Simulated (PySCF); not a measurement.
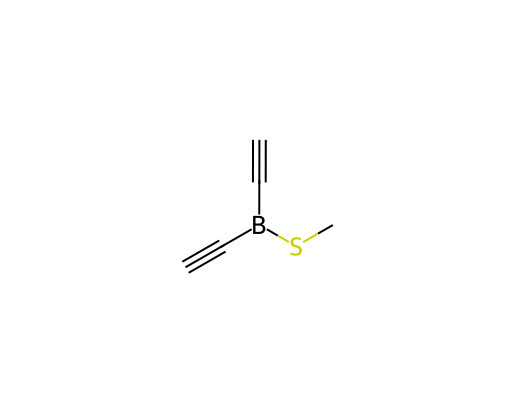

The geometry was computed by an optimisation with GFN2-xTB. No frequency run is at hand to confirm it as a minimum. Properties computed with B3LYP/pcJ-1, gas phase (PySCF 2.14.0).

Computed properties:

The species is C₅H₅BS (`C#CB(C#C)SC`).
- dipole moment: 1.60 D

The geometry is semi-empirical. Around B such bond lengths and angles can be off by a tenth of an ångström or more and by several degrees, and values that hang on the shape move with them.

Timing: the B3LYP/pcJ-1 indirect spin-spin coupling run behind this (12 atoms in its input) needed 77 s of wall time on one thread of Arm Neoverse N1, with a peak memory of 0.97 GiB. The host was shared, so the time is rough.
